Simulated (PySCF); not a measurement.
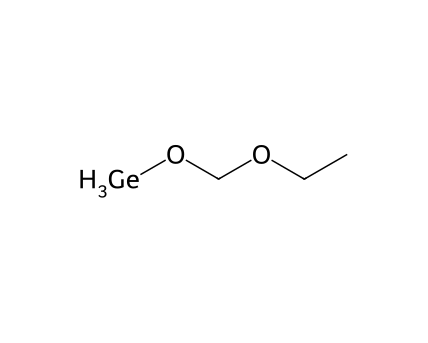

Figure drawn from computed geometries.

2D structure.

> Transcribe the drawing into SMILES.

CCOC[O][GeH3]

> What is the molecular formula?

C3H10GeO2.

> An optimisation with PBE0-D3(BJ)/def2-SVP gave a structure of which point group?

C1. Other conformers may differ.

Time and hardware: the PBE0-D3(BJ)/def2-SVP geometry optimisation behind this (16 atoms in its input) took 1.8 min on one thread (processor not recorded).
